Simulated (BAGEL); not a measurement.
# ClCuH3N (SMILES [NH3]->[Cu][Cl]), step by step

We compute the energy (NEVPT2(2,4)/def2-SVP), then a single-point energy, then a single-point energy, then the energy, then a single-point energy of ClCuH3N. 

Program for the calculation: BAGEL 1.2.2.

## 1. The structure to begin with

ClCuH3N has 6 atoms, charge 0, and is taken as a singlet. SMILES: `[NH3]->[Cu][Cl]`. The start is not the relaxed shape.

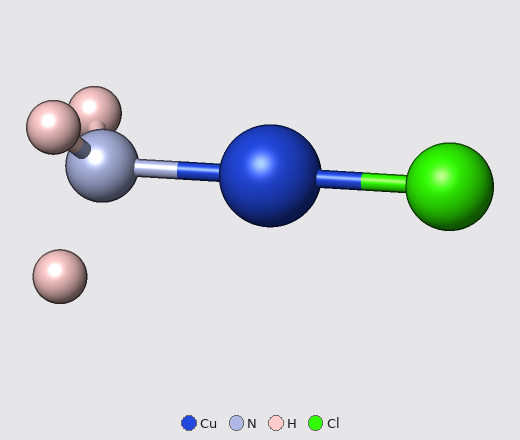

Viewed from a chosen angle; copper blue, nitrogen light blue, hydrogen pink, chlorine green.

## 2. The energy at NEVPT2(2,4)/def2-SVP (density fitting with tzvpp-jkfit, property bond stretch) (run 1)

The input, input.json:

```json
{ "bagel" : [

{
  "title" : "molecule",
  "basis" : "svp",
  "df_basis" : "tzvpp-jkfit",
  "angstrom" : true,
  "geometry" : [
    { "atom" : "Cu", "xyz" : [    0.146840,    0.246198,   -1.203631 ] },
    { "atom" : "N", "xyz" : [    0.161630,    0.237418,    0.707629 ] },
    { "atom" : "H", "xyz" : [   -0.251280,    1.097438,    1.055989 ] },
    { "atom" : "H", "xyz" : [    1.121910,    0.166438,    1.031929 ] },
    { "atom" : "H", "xyz" : [   -0.531890,   -0.796570,    1.148850 ] },
    { "atom" : "Cl", "xyz" : [    0.153080,    0.242258,   -3.249921 ] }
  ]
},
{
  "title" : "hf"
},
{
  "title" : "casscf",
  "nstate" : 1,
  "nact" : 4,
  "nclosed" : 27,
  "maxiter" : 200,
  "natocc" : true
},
{
  "title" : "nevpt2",
  "nstate" : 1,
  "nact" : 4,
  "nclosed" : 27,
  "maxiter" : 200,
  "natocc" : true,
  "frozen" : false
}

]}
```

Started as:

```
$ BAGEL_NUM_THREADS=1 BAGEL input.json > input.out
```

Output:

```text
* using 1 threads per process

  ===============================================================
  ===============================================================

  *** Geometry ***

  { "atom" : "Cu", "xyz" : [      0.277487,      0.465247,     -2.274533 ] },
  { "atom" : "N", "xyz" : [      0.305436,      0.448655,      1.337225 ] },
  { "atom" : "H", "xyz" : [     -0.474850,      2.073857,      1.995530 ] },
  { "atom" : "H", "xyz" : [      2.120103,      0.314522,      1.950063 ] },
  { "atom" : "H", "xyz" : [     -1.005126,     -1.505299,      2.171012 ] },
  { "atom" : "Cl", "xyz" : [      0.289279,      0.457801,     -6.141461 ] },

  Number of auxiliary basis functions:      523

  Since a DF basis is specified, we compute 2- and 3-index integrals:
    o Being stored without compression. Storage requirement is 0.025 GB

  Number of basis functions:       78
  Number of electrons      :       56

    * METHOD: MOLECULE                             0.39

  *** RHF ***

  === Nuclear Repulsion ===
   234.9571605634

      * DIIS with orbital gradients will be used.

  === RHF iteration (svp) ===
      0      -2153.71407814          0.02982295           0.08
      1      -2152.19313926          0.06970296           0.07
      2      -2154.22736515          0.00476972           0.07
      3      -2154.23908119          0.00186174           0.08
      4      -2154.24134264          0.00050267           0.07
      5      -2154.24165141          0.00015003           0.07
      6      -2154.24168364          0.00004433           0.07
      7      -2154.24168774          0.00001699           0.07
      8      -2154.24168843          0.00001009           0.07
      9      -2154.24168859          0.00000503           0.07
     10      -2154.24168863          0.00000147           0.07
     11      -2154.24168864          0.00000055           0.07
     12      -2154.24168864          0.00000027           0.07
     13      -2154.24168864          0.00000011           0.07
     14      -2154.24168864          0.00000003           0.07
     15      -2154.24168864          0.00000002           0.07
     16      -2154.24168864          0.00000001           0.07
    * SCF iteration converged.

    * Permanent dipole moment:
           (    0.049866,     0.087583,    -3.767914) a.u.

    * METHOD: HF                                   1.47

  ---------------------------
      CASSCF calculation
  ---------------------------

    * nstate   :      1
    * nclosed  :     27
    * nact     :      4
    * nvirt    :     47
  === CASSCF iteration (svp) ===

    * Using the second-order algorithm

      0  0     -2154.24169473     2.14e-06      0.03

      1  0     -2154.24530817     4.61e-04      0.34

      2  0     -2154.24642824     1.74e-04      0.47

      3  0     -2154.24807790     9.08e-05      0.53

      4  0     -2154.24842733     1.08e-04      0.61

[... 41 lines of this table left out ...]

     26  0     -2154.25596270     5.36e-07      1.09

     27  0     -2154.25596271     3.88e-07      0.99

[... 276 further lines ...]
    166  0     -2154.25596273     3.82e-08      0.87

    167  0     -2154.25596273     3.83e-08      0.86

    168  0     -2154.25596273     3.84e-08      0.85

    169  0     -2154.25596273     3.84e-08      0.72

    170  0     -2154.25596273     3.85e-08      0.62

[... 53 lines of this table left out ...]

    198  0     -2154.25596273     4.05e-08      0.58

    199  0     -2154.25596273     4.05e-08      0.59

  ERROR: EXCEPTION RAISED:  Max iteration reached during the second-order optimization.
```

Wall time 2.4 min (1 thread of Intel Xeon Platinum 8488C (Sapphire Rapids), shared host); peak memory 0.13 GiB.

The run stopped without converging.

## 3. A single-point energy at NEVPT2(2,4)/def2-SVP (density fitting with tzvpp-jkfit, property bond stretch) (run 2)

The input, nevpt2.json:

```json
{ "bagel": [

{
  "title": "molecule",
  "basis": "svp",
  "df_basis": "tzvpp-jkfit",
  "angstrom": true,
  "geometry": [
    { "atom": "Cu", "xyz": [   -0.013220,    0.007560,   -1.101800 ] },
    { "atom": "N", "xyz": [    0.001570,   -0.001220,    0.809460 ] },
    { "atom": "H", "xyz": [   -0.411340,    0.858800,    1.157820 ] },
    { "atom": "H", "xyz": [    0.961850,   -0.072200,    1.133760 ] },
    { "atom": "H", "xyz": [   -0.531890,   -0.796570,    1.148850 ] },
    { "atom": "Cl", "xyz": [   -0.006980,    0.003620,   -3.148090 ] }
  ]
},
{
  "title": "hf"
},
{
  "title": "nevpt2",
  "nstate": 1,
  "nact": 4,
  "nclosed": 27,
  "maxiter": 200,
  "natocc": true,
  "ncore": 5
}

]}
```

Started as:

```
$ BAGEL_NUM_THREADS=1 BAGEL nevpt2.json > nevpt2.out
```

Output:

```text
* using 1 threads per process

  ===============================================================
  ===============================================================

  *** Geometry ***

  { "atom" : "Cu", "xyz" : [     -0.024982,      0.014286,     -2.082100 ] },
  { "atom" : "N", "xyz" : [      0.002967,     -0.002305,      1.529658 ] },
  { "atom" : "H", "xyz" : [     -0.777320,      1.622897,      2.187963 ] },
  { "atom" : "H", "xyz" : [      1.817633,     -0.136438,      2.142496 ] },
  { "atom" : "H", "xyz" : [     -1.005126,     -1.505299,      2.171012 ] },
  { "atom" : "Cl", "xyz" : [     -0.013190,      0.006841,     -5.949028 ] },

  Number of auxiliary basis functions:      523

  Since a DF basis is specified, we compute 2- and 3-index integrals:
    o Being stored without compression. Storage requirement is 0.025 GB

  Number of basis functions:       78
  Number of electrons      :       56

    * METHOD: MOLECULE                             0.27

  *** RHF ***

  === Nuclear Repulsion ===
   236.4681224465

      * DIIS with orbital gradients will be used.

  === RHF iteration (svp) ===
      0      -2153.77617313          0.02975770           0.10
      1      -2152.95116572          0.05679024           0.09
      2      -2154.28398291          0.00349962           0.09
      3      -2154.29084807          0.00132108           0.09
      4      -2154.29203111          0.00030536           0.11
      5      -2154.29215835          0.00008650           0.09
[... 8 lines of this table left out ...]
     14      -2154.29216896          0.00000002           0.09
     15      -2154.29216896          0.00000001           0.09
    * SCF iteration converged.

    * Permanent dipole moment:
           (   -0.006969,     0.002949,    -3.735890) a.u.

    * METHOD: HF                                   1.69

    * freezing 5 orbitals
  ---------------------------
      CASSCF calculation
  ---------------------------

    * nstate   :      1
    * nclosed  :     27
    * nact     :      4
    * nvirt    :     47
  === CASSCF iteration (svp) ===

    * Using the second-order algorithm

      0  0     -2154.29217491     2.14e-06      0.04

      1  0     -2154.29565407     4.59e-04      0.42

      2  0     -2154.29646468     1.82e-04      0.60

[... 69 lines of this table left out ...]

     38  0     -2154.30645304     9.82e-09      0.78

    * Second-order optimization converged. *

     guess   0:   closed 1...                 open ....

  === FCI iteration ===

      0  0     -2154.29208730     4.36e-02      0.00
      1  0     -2154.30638531     2.76e-03      0.00
      2  0     -2154.30645271     1.73e-04      0.00
      3  0     -2154.30645304     1.55e-05      0.00
      4  0     -2154.30645304     5.71e-08      0.00
      5  0     -2154.30645304     9.14e-10      0.00
      6  0 *   -2154.30645304     1.76e-13      0.00

     * ci vector, state   0, <S^2> = 0.0000
       2...     0.9966033761
       .2..    -0.0578657380

  === DF-NEVPT2 calculation ===

    * 3-index integral transformation done
    * assembly done

      NEVPT2 correlation energy:   -0.7164987436      0.24

          (+0)     -0.6282889751
          (+0)'    -0.0254008669
          (+1)     -0.0213915596
          (+1)'    -0.0139912291
          (+2)     -0.0103506803
          (-1)     -0.0149655795
          (-1)'     0.0000000000
          (-2)     -0.0021098532

      NEVPT2 total energy:       -2155.0229517824

    * METHOD: NEVPT2                              27.65

  ===============================================================
```

Wall time 30 s (1 thread of Intel Xeon Platinum 8488C (Sapphire Rapids), shared host); peak memory 0.13 GiB.

## 4. The energy at NEVPT2(2,4)/def2-SVP (density fitting with tzvpp-jkfit, property bond stretch) (run 3)

The input, calc.json:

```json
{ "bagel" : [

{
  "title" : "molecule",
  "basis" : "svp",
  "df_basis" : "tzvpp-jkfit",
  "angstrom" : true,
  "geometry" : [
    { "atom" : "Cu", "xyz" : [       0.146840,       0.246198,      -1.203631 ] },
    { "atom" : "N", "xyz" : [       0.161630,       0.237418,       0.707629 ] },
    { "atom" : "H", "xyz" : [      -0.251280,       1.097438,       1.055989 ] },
    { "atom" : "H", "xyz" : [       1.121910,       0.166438,       1.031929 ] },
    { "atom" : "H", "xyz" : [      -0.531890,      -0.796570,       1.148850 ] },
    { "atom" : "Cl", "xyz" : [       0.153080,       0.242258,      -3.249921 ] }
  ]
},

{ "title" : "hf" },

{ "title" : "casscf", "nstate" : 1, "nact" : 4, "nclosed" : 27, "maxiter" : 200, "natocc" : true },

{ "title" : "nevpt2", "nstate" : 1, "nact" : 4, "nclosed" : 27, "maxiter" : 200, "natocc" : true, "ncore" : 5 }

]}
```

Started as:

```
$ BAGEL_NUM_THREADS=1 BAGEL calc.json > calc.out
```

Output:

```text
* using 1 threads per process

  ===============================================================
  ===============================================================

  *** Geometry ***

  { "atom" : "Cu", "xyz" : [      0.277487,      0.465247,     -2.274533 ] },
  { "atom" : "N", "xyz" : [      0.305436,      0.448655,      1.337225 ] },
  { "atom" : "H", "xyz" : [     -0.474850,      2.073857,      1.995530 ] },
  { "atom" : "H", "xyz" : [      2.120103,      0.314522,      1.950063 ] },
  { "atom" : "H", "xyz" : [     -1.005126,     -1.505299,      2.171012 ] },
  { "atom" : "Cl", "xyz" : [      0.289279,      0.457801,     -6.141461 ] },

  Number of auxiliary basis functions:      523

  Since a DF basis is specified, we compute 2- and 3-index integrals:
    o Being stored without compression. Storage requirement is 0.025 GB

  Number of basis functions:       78
  Number of electrons      :       56

    * METHOD: MOLECULE                             0.33

  *** RHF ***

  === Nuclear Repulsion ===
   234.9571605634

      * DIIS with orbital gradients will be used.

  === RHF iteration (svp) ===
      0      -2153.71407814          0.02982295           0.08
      1      -2152.19313926          0.06970296           0.08
      2      -2154.22736515          0.00476972           0.08
      3      -2154.23908119          0.00186174           0.08
      4      -2154.24134264          0.00050267           0.07
      5      -2154.24165141          0.00015003           0.08
      6      -2154.24168364          0.00004433           0.08
      7      -2154.24168774          0.00001699           0.08
      8      -2154.24168843          0.00001009           0.07
      9      -2154.24168859          0.00000503           0.07
     10      -2154.24168863          0.00000147           0.07
     11      -2154.24168864          0.00000055           0.07
     12      -2154.24168864          0.00000027           0.07
     13      -2154.24168864          0.00000011           0.07
     14      -2154.24168864          0.00000003           0.07
     15      -2154.24168864          0.00000002           0.07
     16      -2154.24168864          0.00000001           0.07
    * SCF iteration converged.

    * Permanent dipole moment:
           (    0.049866,     0.087583,    -3.767914) a.u.

    * METHOD: HF                                   1.49

  ---------------------------
      CASSCF calculation
  ---------------------------

    * nstate   :      1
    * nclosed  :     27
    * nact     :      4
    * nvirt    :     47
  === CASSCF iteration (svp) ===

    * Using the second-order algorithm

      0  0     -2154.24169473     2.14e-06      0.03

      1  0     -2154.24530817     4.61e-04      0.37

      2  0     -2154.24642824     1.74e-04      0.48

      3  0     -2154.24807790     9.08e-05      0.55

      4  0     -2154.24842733     1.08e-04      0.62

[... 41 lines of this table left out ...]

     26  0     -2154.25596270     5.36e-07      0.56

     27  0     -2154.25596271     3.88e-07      0.59

[... 276 further lines ...]
    166  0     -2154.25596273     3.82e-08      0.58

    167  0     -2154.25596273     3.83e-08      0.59

    168  0     -2154.25596273     3.84e-08      0.56

    169  0     -2154.25596273     3.84e-08      0.60

    170  0     -2154.25596273     3.85e-08      0.60

[... 53 lines of this table left out ...]

    198  0     -2154.25596273     4.05e-08      0.76

    199  0     -2154.25596273     4.05e-08      0.81

  ERROR: EXCEPTION RAISED:  Max iteration reached during the second-order optimization.
```

Run time: 2.2 min. Hardware: 1 thread of Intel Xeon Platinum 8488C (Sapphire Rapids), shared host; peak memory 0.13 GiB.

The run stopped without converging.

Run 4 isn't shown in full; the table further down has it.

## 5. A single-point energy at NEVPT2(2,4)/def2-SVP (density fitting with tzvpp-jkfit, property bond stretch) (run 5)

The input, calc.json:

```json
{ "bagel": [

{
  "title": "molecule",
  "basis": "svp",
  "df_basis": "tzvpp-jkfit",
  "angstrom": true,
  "geometry": [
    { "atom": "Cu", "xyz": [       0.146840,       0.246198,      -1.203631 ] },
    { "atom": "N", "xyz": [       0.161630,       0.237418,       0.707629 ] },
    { "atom": "H", "xyz": [      -0.251280,       1.097438,       1.055989 ] },
    { "atom": "H", "xyz": [       1.121910,       0.166438,       1.031929 ] },
    { "atom": "H", "xyz": [      -0.531890,      -0.796570,       1.148850 ] },
    { "atom": "Cl", "xyz": [       0.153080,       0.242258,      -3.249921 ] }
  ]
},

{
  "title": "hf"
},

{
  "title": "nevpt2",
  "nstate": 1,
  "nact": 4,
  "nclosed": 27,
  "maxiter": 200,
  "natocc": true,
  "ncore": 11
}

]}
```

Started as:

```
$ BAGEL_NUM_THREADS=1 BAGEL calc.json > calc.out
```

Output:

```text
* using 1 threads per process

  ===============================================================
  ===============================================================

  *** Geometry ***

  { "atom" : "Cu", "xyz" : [      0.277487,      0.465247,     -2.274533 ] },
  { "atom" : "N", "xyz" : [      0.305436,      0.448655,      1.337225 ] },
  { "atom" : "H", "xyz" : [     -0.474850,      2.073857,      1.995530 ] },
  { "atom" : "H", "xyz" : [      2.120103,      0.314522,      1.950063 ] },
  { "atom" : "H", "xyz" : [     -1.005126,     -1.505299,      2.171012 ] },
  { "atom" : "Cl", "xyz" : [      0.289279,      0.457801,     -6.141461 ] },

  Number of auxiliary basis functions:      523

  Since a DF basis is specified, we compute 2- and 3-index integrals:
    o Being stored without compression. Storage requirement is 0.025 GB

  Number of basis functions:       78
  Number of electrons      :       56

    * METHOD: MOLECULE                             0.28

  *** RHF ***

  === Nuclear Repulsion ===
   234.9571605634

      * DIIS with orbital gradients will be used.

  === RHF iteration (svp) ===
      0      -2153.71407814          0.02982295           0.10
      1      -2152.19313926          0.06970296           0.10
      2      -2154.22736515          0.00476972           0.10
      3      -2154.23908119          0.00186174           0.12
      4      -2154.24134264          0.00050267           0.10
      5      -2154.24165141          0.00015003           0.09
[... 9 lines of this table left out ...]
     15      -2154.24168864          0.00000002           0.11
     16      -2154.24168864          0.00000001           0.10
    * SCF iteration converged.

    * Permanent dipole moment:
           (    0.049866,     0.087583,    -3.767914) a.u.

    * METHOD: HF                                   1.93

    * freezing 11 orbitals
  ---------------------------
      CASSCF calculation
  ---------------------------

    * nstate   :      1
    * nclosed  :     27
    * nact     :      4
    * nvirt    :     47
  === CASSCF iteration (svp) ===

    * Using the second-order algorithm

      0  0     -2154.24169473     2.14e-06      0.03

      1  0     -2154.24530817     4.61e-04      0.48

      2  0     -2154.24642824     1.74e-04      0.67

[... 47 lines of this table left out ...]

     27  0     -2154.25596271     3.88e-07      0.80
[... 277 further lines ...]
    166  0     -2154.25596273     3.82e-08      0.72

    167  0     -2154.25596273     3.83e-08      0.73

    168  0     -2154.25596273     3.84e-08      0.71

[... 59 lines of this table left out ...]

    199  0     -2154.25596273     4.05e-08      0.77

  ERROR: EXCEPTION RAISED:  Max iteration reached during the second-order optimization.
```

Wall time 2.7 min (1 thread of Intel Xeon Platinum 8488C (Sapphire Rapids), shared host); peak memory 0.13 GiB.

No converged result was reached.

## 6. The series

```tsv
run	frozen core orbitals	partner	energy (Eh)	wall time
1	0	stretched	not converged	2.4 min
2	5	base	-2155.022952	30 s
3	5	stretched	not converged	2.2 min
4	11	base	-2155.010211	32 s
5	11	stretched	not converged	2.7 min
```

## 7. What came out

| quantity | value |
| --- | --- |
| run 4, NEVPT2(2,4)/def2-SVP: total energy | -2155.01021 Eh |

**Reading.** All runs together took 8.3 min, the longest 2.7 min. 3 of the 5 runs gave no usable result.
